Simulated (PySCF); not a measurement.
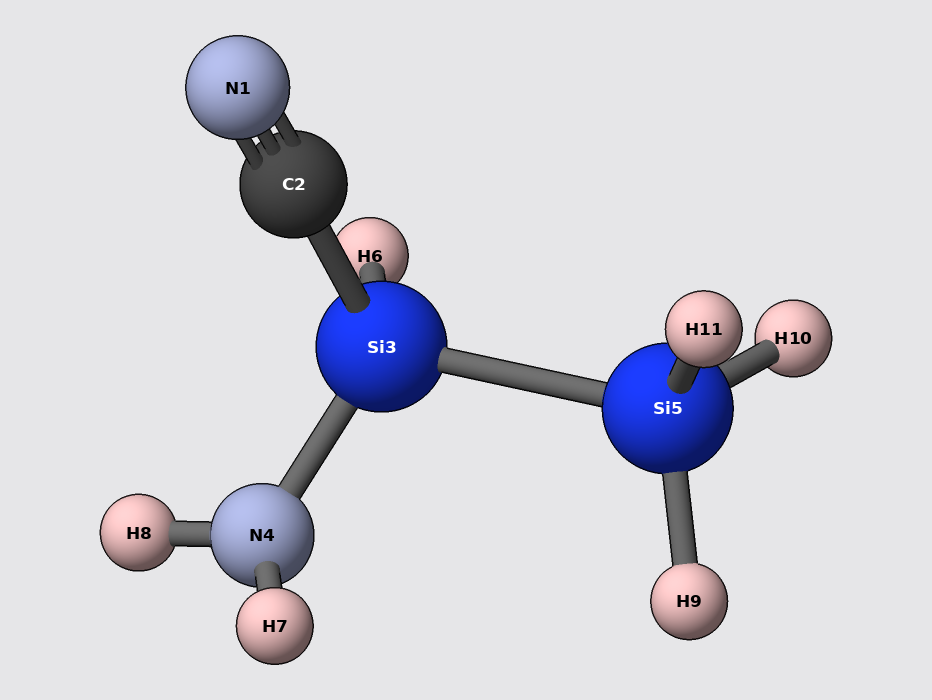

The questions are on Mulliken charges. The geometry was computed by an optimisation with PBE0-D3(BJ)/def2-SVP. No frequency run is at hand to confirm it as a minimum. Level of theory: PBE0/def2-TZVP, gas phase (PySCF 2.14.0).

Which atom carries the highest charge (most positive or least negative)?

Answer. Si3 (0.36 e).

And the lowest?

Answer. N4 (−0.61 e).

Give the Mulliken charges atom by atom.

| atom | value (e) |
| --- | --- |
| N1 | −0.04 |
| C2 | −0.22 |
| Si3 | 0.36 |
| N4 | −0.61 |
| Si5 | 0.00 |
| H6 | 0.01 |
| H7 | 0.25 |
| H8 | 0.25 |
| H9 | 0.00 |
| H10 | 0.00 |
| H11 | 0.01 |

Mulliken values depend strongly on the basis set and can even reverse the polarity of a bond.

Timing: the PBE0/def2-TZVP NMR shielding run behind this (11 atoms in its input) needed 18 s (wall time) on one thread (processor not recorded).
